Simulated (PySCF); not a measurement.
**Geometry relaxation, with input and output: SiNH₃F₄**

- system: SiNH₃F₄, SMILES F[Si](F)(F)F.N
- method: PBE0-D3(BJ)/def2-SVPD geometry optimisation, gas phase (PySCF 2.14.0)

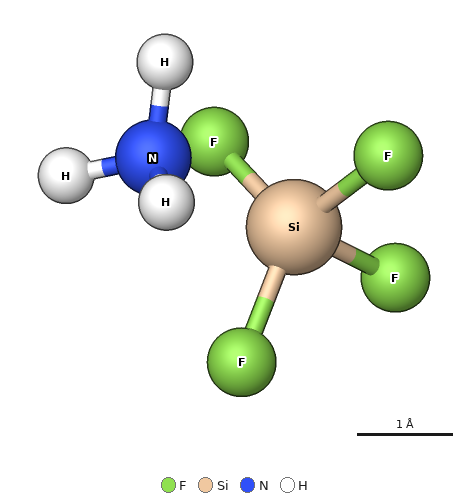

**Figure 1.** The input geometry (ball-and-stick view, seen at a tilt).

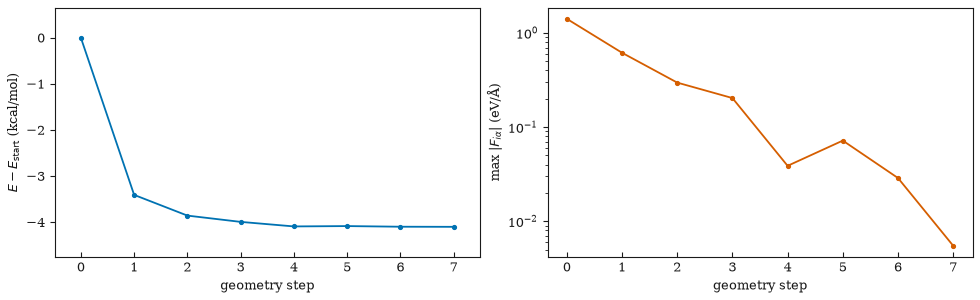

**Figure 2.** Progress of the relaxation, step by step (steps are counted from 0).

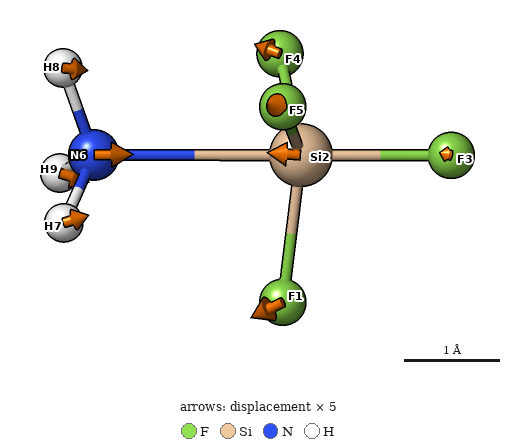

**Figure 3.** The starting structure with the displacements as orange arrows, magnified 5 times (ball-and-stick view, seen at a tilt). The two geometries are laid on each other by the best rigid fit. The largest move after the best rigid fit is that of N6, 0.086 Å. Largest moves by element: N 0.086 Å, F 0.084 Å, Si 0.074 Å, H 0.068 Å. Among the contacts that change: Si2–N6 2.181 → 2.022 Å, Si2–F3 1.583 → 1.630 Å, F1–Si2 1.587 → 1.632 Å, Si2–F4 1.603 → 1.631 Å. The energy falls by 4.10 kcal/mol in 7 geometry steps. The largest force component goes from 1.4 to 0.0055 eV/Å. (Atoms are counted from 1 in the order of the input.)

These pictures come from the run below.

The input
```
{"job": {"xc": "PBE0", "basis": "def2-SVPD", "d3": "d3bj", "grid": 2, "kind": "geom", "shake": 0.01}, "charge": 0, "multiplicity": 1, "parts": [{"atoms": "0-4", "charge": 0, "multiplicity": 1}, {"atoms": "5-8", "charge": 0, "multiplicity": 1}]}
F     -1.641867    -0.613321     0.073908
Si    -0.488205     0.476341     0.103103
F      0.711690    -0.524772    -0.148979
F     -0.236015     1.407389    -1.177162
F     -0.025062     1.036938     1.511114
N     -2.145683     1.853911     0.437593
H     -2.697207     1.517923     1.214872
H     -1.769332     2.778484     0.650471
H     -2.716784     1.904475    -0.375274
```

The first line tells a small driver script what to run in PySCF; the rest is the geometry in Å.

Launch command:
```bash
OMP_NUM_THREADS=1 python <driver script> task.json out
```

Output
```
step   0  E = -744.72027037  max force = 0.027437
step   1  E = -744.72570023  max force = 0.011969
step   2  E = -744.72641604  max force = 0.005771
step   3  E = -744.72663306  max force = 0.003956
step   4  E = -744.72679016  max force = 0.000754
step   5  E = -744.72677837  max force = 0.001399
step   6  E = -744.72680038  max force = 0.000559
step   7  E = -744.72680420  max force = 0.000106
optimisation converged
```

Trajectory as extended XYZ (Å, eV, eV/Å), 8 frames, from step=0 to step=7
```
9
Properties=species:S:1:pos:R:3:forces:R:3 step=0 energy=-20264.87075
F    -1.6419   -0.6133    0.0739   -1.1976  -0.7161  -0.0163
Si   -0.4882    0.4763    0.1031   -0.8646   1.0985  -0.3138
F     0.7117   -0.5248   -0.1490    1.4108  -1.0966  -0.2423
F    -0.2360    1.4074   -1.1772   -0.0774   0.5450  -0.5889
F    -0.0251    1.0369    1.5111    0.3659   0.5428   1.2910
N    -2.1457    1.8539    0.4376    1.3474  -0.3609   0.4719
H    -2.6972    1.5179    1.2149   -0.1710   0.0335   0.2181
H    -1.7693    2.7785    0.6505   -0.1757  -0.1719  -0.0095
H    -2.7168    1.9045   -0.3753   -0.6377   0.1256  -0.8104
9
Properties=species:S:1:pos:R:3:forces:R:3 step=1 energy=-20265.01851
F    -1.7484   -0.5846    0.0721    0.0082  -0.0803  -0.0155
Si   -0.5749    0.5544    0.1207    0.5388  -0.3908  -0.1470
F     0.6643   -0.4753   -0.1324   -0.0005  -0.0370  -0.0386
F    -0.2992    1.4711   -1.2089    0.0211  -0.0343   0.0288
F    -0.0341    1.0830    1.5715   -0.0352   0.0353   0.0084
N    -2.0462    1.7743    0.4228   -0.6155   0.5265   0.1748
H    -2.6174    1.4717    1.2130    0.0591   0.0272  -0.0469
H    -1.7008    2.7124    0.6248   -0.0252  -0.0256  -0.0089
H    -2.6520    1.8322   -0.3963    0.0493  -0.0211   0.0450
9
Properties=species:S:1:pos:R:3:forces:R:3 step=2 energy=-20265.03799
F    -1.7086   -0.6210    0.0639   -0.0843   0.2968   0.0566
Si   -0.5498    0.5340    0.1153    0.2104  -0.2270  -0.1315
F     0.6801   -0.5039   -0.1526    0.0964   0.0260   0.0795
F    -0.2662    1.4454   -1.2153   -0.1826   0.0268   0.2096
F    -0.0224    1.0727    1.5675   -0.0950  -0.0199  -0.1543
N    -2.0781    1.8051    0.4338   -0.0183  -0.0384  -0.0489
H    -2.6448    1.5040    1.2255    0.0339  -0.0148  -0.0076
H    -1.7345    2.7437    0.6327    0.0231  -0.0332  -0.0115
H    -2.6844    1.8592   -0.3835    0.0163  -0.0163   0.0083
9
Properties=species:S:1:pos:R:3:forces:R:3 step=3 energy=-20265.04389
F    -1.7372   -0.5889    0.0601    0.2034  -0.0254  -0.0082
Si   -0.5346    0.5179    0.1097   -0.1091   0.1148   0.0103
F     0.7089   -0.5094   -0.1409   -0.1759   0.0575  -0.0276
F    -0.2932    1.4510   -1.2101    0.0661  -0.1141   0.0617
F    -0.0162    1.0644    1.5594   -0.0448  -0.0322  -0.0877
N    -2.0785    1.8044    0.4338    0.0483   0.0240   0.0432
H    -2.6400    1.5028    1.2276    0.0022  -0.0023   0.0097
H    -1.7325    2.7418    0.6298   -0.0023  -0.0042  -0.0053
H    -2.6855    1.8552   -0.3821    0.0120  -0.0180   0.0039
9
Properties=species:S:1:pos:R:3:forces:R:3 step=4 energy=-20265.04817
F    -1.7258   -0.5988    0.0635    0.0235   0.0312   0.0050
Si   -0.5421    0.5253    0.1095   -0.0261  -0.0020  -0.0140
F     0.6915   -0.5085   -0.1507   -0.0190   0.0388   0.0145
F    -0.2882    1.4529   -1.2099    0.0147  -0.0295   0.0264
F    -0.0249    1.0714    1.5581    0.0274  -0.0346  -0.0314
N    -2.0745    1.8030    0.4354   -0.0281   0.0045  -0.0033
H    -2.6342    1.5009    1.2307    0.0074   0.0002   0.0033
H    -1.7278    2.7404    0.6302    0.0045  -0.0045  -0.0060
H    -2.6827    1.8526   -0.3797   -0.0042  -0.0040   0.0057
9
Properties=species:S:1:pos:R:3:forces:R:3 step=5 energy=-20265.04785
F    -1.7289   -0.5975    0.0676   -0.0009   0.0152  -0.0094
Si   -0.5461    0.5265    0.1069    0.0719  -0.0156   0.0193
F     0.6890   -0.5036   -0.1539    0.0039  -0.0509  -0.0282
F    -0.2830    1.4520   -1.2109   -0.0488   0.0152   0.0134
F    -0.0134    1.0626    1.5527   -0.0566   0.0395   0.0022
N    -2.0766    1.8037    0.4369    0.0224  -0.0028  -0.0009
H    -2.6332    1.5020    1.2345    0.0083  -0.0013   0.0044
H    -1.7285    2.7410    0.6294    0.0021   0.0050  -0.0039
H    -2.6879    1.8525   -0.3760   -0.0025  -0.0042   0.0032
9
Properties=species:S:1:pos:R:3:forces:R:3 step=6 energy=-20265.04845
F    -1.7280   -0.5973    0.0664   -0.0040   0.0084  -0.0040
Si   -0.5447    0.5260    0.1071    0.0288  -0.0092   0.0085
F     0.6884   -0.5065   -0.1555   -0.0002  -0.0114  -0.0087
F    -0.2871    1.4531   -1.2106   -0.0143   0.0029   0.0029
F    -0.0174    1.0662    1.5533   -0.0120   0.0079  -0.0031
N    -2.0751    1.8034    0.4373   -0.0020   0.0019  -0.0014
H    -2.6311    1.5016    1.2352    0.0060   0.0013   0.0051
H    -1.7269    2.7407    0.6295    0.0014   0.0016  -0.0039
H    -2.6867    1.8520   -0.3753   -0.0037  -0.0033   0.0047
9
Properties=species:S:1:pos:R:3:forces:R:3 step=7 energy=-20265.04855
F    -1.7293   -0.5958    0.0655   -0.0027  -0.0041  -0.0006
Si   -0.5441    0.5252    0.1056    0.0024   0.0017  -0.0005
F     0.6870   -0.5087   -0.1609   -0.0017  -0.0018   0.0011
F    -0.2909    1.4527   -1.2123   -0.0020   0.0039  -0.0034
F    -0.0156    1.0661    1.5509    0.0037  -0.0030  -0.0028
N    -2.0743    1.8039    0.4396   -0.0004   0.0020  -0.0002
H    -2.6270    1.5030    1.2401    0.0047   0.0028   0.0055
H    -1.7253    2.7415    0.6293    0.0000   0.0018  -0.0033
H    -2.6890    1.8513   -0.3706   -0.0040  -0.0032   0.0042
```

Key numbers

| quantity | value |
| --- | --- |
| outcome | converged |
| total energy | −744.726804 hartree |
| dipole moment | 6.53 D |
| point group | C3 |
| hardware | 1 CPU thread, shared host |
| wall time | 89 s |
| peak memory | 0.75 GiB |

Hardware: one thread of Arm Neoverse V1. The machine was shared with other jobs.
